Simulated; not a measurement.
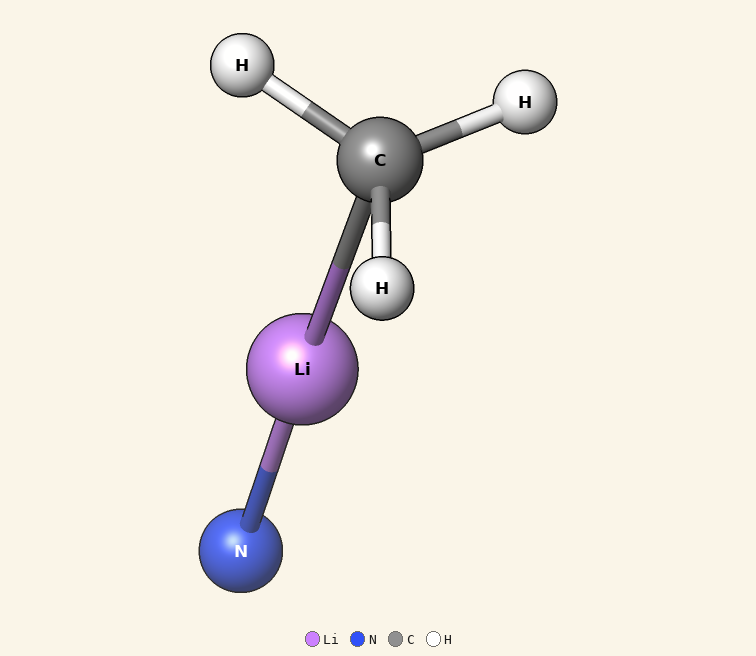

The species is neutral and a spin doublet. The geometry was computed by an optimisation with PBE0-D4/def2-TZVP. No frequency run is at hand to confirm it as a minimum. Properties computed with UHF-CCSD(T), frozen core/def2-TZVPP.

What does the calculation give?

The species is CH₃LiN.
- ⟨S²⟩ of the determinant: 1.777
- T1 diagnostic: 0.013

The determinant isn't a pure spin state (⟨S²⟩ up to 1.78).

The CCSD(T)/def2-TZVPP run behind this (6 atoms in its input) took 25 s of wall time on 2 threads of Arm Neoverse V2. The host was shared, and the program was a development build.
